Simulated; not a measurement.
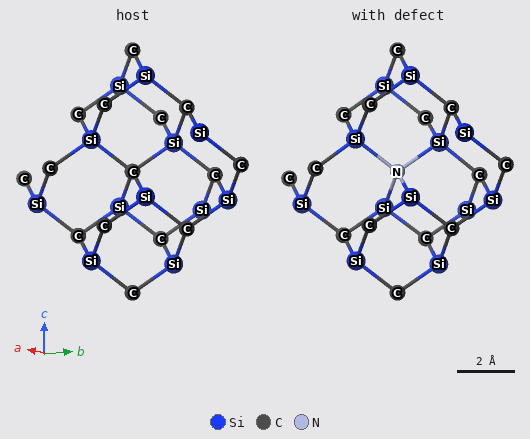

Left: perfect SiC. Right: the same region with one point defect, after relaxing the atoms in a supercell of 64 sites. The picture is a ball-and-stick view of the atoms within 4.6 Å of one point, in a slice 5.0 Å thick across the line of sight, seen from a free direction.

The calculation used DFT, PBEsol, PAW, plane waves. Settings: plane-wave cutoff 420 eV; k-point mesh 1 × 1 × 1; mesh shifted by (0.25, 0.25, 0.25); collinear spin. Fermi-Dirac smearing of 0.01 eV. The axes drawn are those of the host's conventional cell.

Question: Which defect is it?

Answer: A carbon atom is replaced by nitrogen.

The charge state of the cell is 0.

Question: How does the lattice respond?

Answer: In the host the C atom has 4 Si at 1.89 Å; the N atom ends with 4 Si at 1.92 Å. Of the host's atoms, a silicon atom moves furthest from its site, by 0.04 Å. The cell's net moment is 1.00 μB.

The PBEsol relaxation behind this (64 atoms in its input) took 3.1 s of wall time on one NVIDIA GB200 GPU, with 8 threads of Arm Neoverse V2. The machine was shared, so the time is rough. The program was a development build.
